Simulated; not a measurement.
Consider linear Si chain, one atom moved sideways, not relaxed.

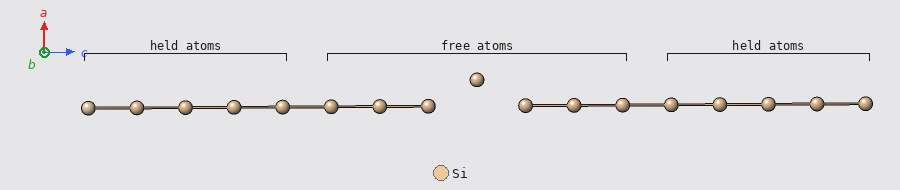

The structure (silicon light orange). Some periodic images of atoms are drawn too.

The cell holds 15 atoms: 15 Si. Cell: a = 7.500 Å, b = 7.500 Å, c = 33.617 Å, α = 90.0°, β = 90.0°, γ = 90.0°. Regions: held atoms, 8 atoms (8 Si); free atoms, 7 atoms (7 Si). Vacuum lies along a and b. The structure's axis is c.

```xyz
15
Lattice="7.5000 0.0000 0.0000 0.0000 7.5000 0.0000 0.0000 0.0000 33.6170" Properties=species:S:1:pos:R:3
Si    3.7500    3.7500    0.0000
Si    3.7500    3.7500    2.2411
Si    3.7500    3.7500    4.4823
Si    3.7500    3.7500    6.7234
Si    3.7500    3.7500    8.9645
Si    3.7500    3.7500   11.2057
Si    3.7500    3.7500   13.4468
Si    4.9500    3.7500   15.6879
Si    3.7500    3.7500   17.9291
Si    3.7500    3.7500   20.1702
Si    3.7500    3.7500   22.4113
Si    3.7500    3.7500   24.6524
Si    3.7500    3.7500   26.8936
Si    3.7500    3.7500   29.1347
Si    3.7500    3.7500   31.3758
```

Level of theory: DFT RPBE, plane waves, PAW; transmission of a junction in a chain. Settings: cutoff 420 eV, 1×1×4 k-mesh, Fermi-Dirac occupations, smearing width 0.05 eV, defect one atom moved sideways, not relaxed.

Question: What does the calculation give for the transmission against energy?

Each channel passes at most one electron wave, so a value between whole numbers means that at least one channel is partly reflected. The transmission at the Fermi level comes to 2.40.

The transmission, one spin by energy, zero at the Fermi level:

| energy (eV) | transmission, one spin |
| --- | --- |
| -2.0000 | 0 |
| -1.7550 | 0 |
| -1.5100 | 0 |
| -1.2650 | 0 |
| -0.9850 | 1.14 |
| -0.7400 | 1.69 |
| -0.4950 | 2.00 |
| -0.2500 | 2.24 |
| -0.0050 | 2.40 |
| 0.2400 | 2.48 |
| 0.4850 | 2.53 |
| 0.5550 | 2.53 |
| 0.7650 | 2.50 |
| 1.0100 | 2.41 |
| 1.2550 | 2.28 |
| 1.5000 | 2.13 |
| 1.7450 | 1.99 |

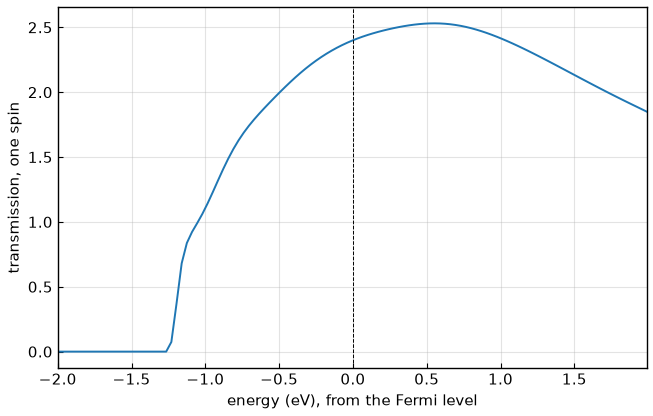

Transmission, one spin against energy.

Measured cost: 23 s on 4 threads of Arm Neoverse V2, shared host (SCF, transmission and DOS, RPBE, Si, 15 atoms, k-mesh 1×1×4, cutoff 420 eV).

[Logs are printed without paths, hosts, clocks, repeated set-up lines and the standing remarks that a program may print on its own settings, such as how far it seeks lower states.]

[Hosts, paths, dates, database ids (printed as entryN), source tags and the programs' standing remarks are cut or masked in the printed files.]
